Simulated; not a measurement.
# Bands of puckered GeSe monolayer along high-symmetry lines in an electric field

Puckered GeSe monolayer; a = 4.247 Å and b = 3.958 Å in the plane. A PBE calculation by the program (a plane-wave cutoff of 420 eV and 10 × 12 × 1 k-points). The field stands at right angles to the layer. Each panel has its zero at its own valence-band top.

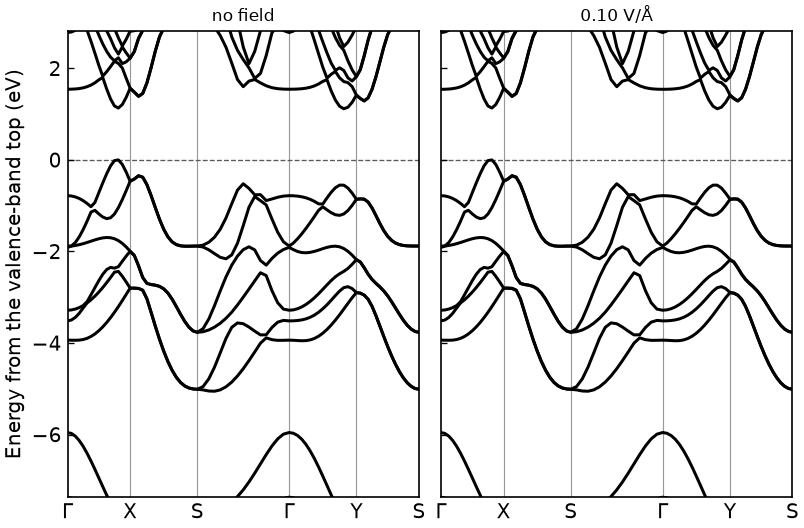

| field | gap on the path (eV) | smallest vertical gap (eV) | valence top | conduction bottom |
| --- | --- | --- | --- | --- |
| no field | 1.12 | 1.13 | between X and Γ (about 19 % of the way from X) | between Y and Γ (about 19 % of the way from Y) |
| 0.10 V/Å | 1.12 | 1.13 | between X and Γ (about 19 % of the way from X) | between Y and Γ (about 19 % of the way from Y) |

The gap on this path changes by less than 0.01 eV. PBE as a rule gives too small a gap, so the measured one is probably larger. The run leaves out spin–orbit coupling, which splits some of these bands by up to a few tenths of an eV.

Measured cost of the runs behind these results (PBE-D3(BJ), GeSe, 4 atoms, k-mesh 10×12×1, cutoff 420 eV), all on 2 threads of AMD EPYC 7R13 (Zen 3), shared host:

| run | wall time |
| --- | --- |
| SCF, bands and DOS | 32 s |
| SCF and bands | 33 s |
